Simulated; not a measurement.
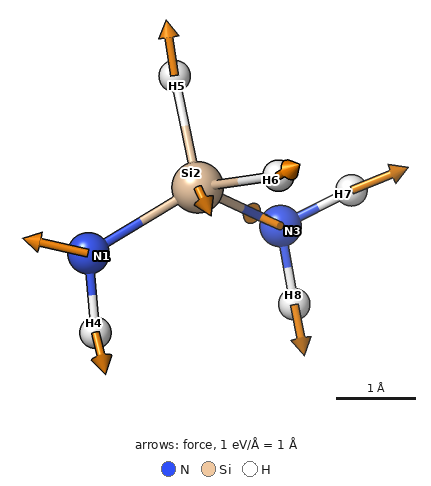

Starting geometry of SiN₂H₅ (charge −1) with the computed forces as orange arrows. A ball-and-stick model, seen at a tilt.

The run was meant to prepare an end point of a later path (torsion) calculation, from a guessed geometry; whether the relaxed structure still is that end point isn't judged here.

Level of theory: RKS PBE/def2-SVP.

The input:
```yaml
crystal:
  periodic: [false, false, false]
  atoms:
    - { symbol: "N", position_ang: [-1.25667, 0.41619, -1.27387] }
    - { symbol: Si, position_ang: [0.08925, 0.48935, -0.32804] }
    - { symbol: "N", position_ang: [0.60322, -0.99954, 0.53611] }
    - { symbol: H, position_ang: [-2.09049, 0.0244, -0.83926] }
    - { symbol: H, position_ang: [1.29861, 0.78837, -1.14795] }
    - { symbol: H, position_ang: [0.18593, 1.54582, 0.80087] }
    - { symbol: H, position_ang: [1.33989, -0.84357, 1.21471] }
    - { symbol: H, position_ang: [-0.16975, -1.42101, 1.03744] }
total_charge: -1
basis:
  gaussian: { orbitals: def2-SVP }
hamiltonian:
  xc: pbe
relax:
  f_tol: 0.015
  max_steps: 40
output:
  orbitals: {}
```

Run as
```bash
dft run input.yaml --threads 1 --pin off --max-ram 2048MiB --backend cpu --events-out ev --progress --plain --runs-dir out
```

> Is this structure relaxed? If not, where do the atoms go?

It isn't relaxed: the largest force vector, on N atoms, is 0.88 eV/Å. The final displacements run against the starting forces (cosine between the two patterns −0.30). Over 18 accepted moves (23 points after the start) the energy falls by 5.05 kcal/mol. Largest force component: 0.86 eV/Å at the start, 0.0064 eV/Å at the end. The line search rejected the trial steps at points 3, 7, 12, 15, 18 of the run, counted from 0. The atom that moves furthest after the best rigid fit is H7 (1.17 Å). Largest moves by element: H 1.17 Å, N 0.38 Å, Si 0.04 Å. Among the contacts that change: Si2–N3 1.797 → 1.847 Å, Si2–H5 1.491 → 1.530 Å, N1–Si2 1.647 → 1.679 Å, N3–H7 1.014 → 1.034 Å. Bond angles that change, for instance: Si2–N3–H7 113.7° → 107.2°, N3–Si2–H6 101.3° → 95.5°, Si2–N1–H4 116.2° → 110.5°. Among other motions, groups turn about Si2–N3 by about 90°. The run took 87 s on 1 thread of Intel(R) Xeon(R) Processor @ 2.50GHz (Skylake/Cascade Lake), on a shared host, peak memory 0.13 GiB.

Limits of the set-up: the basis has no diffuse functions, which an anion needs.
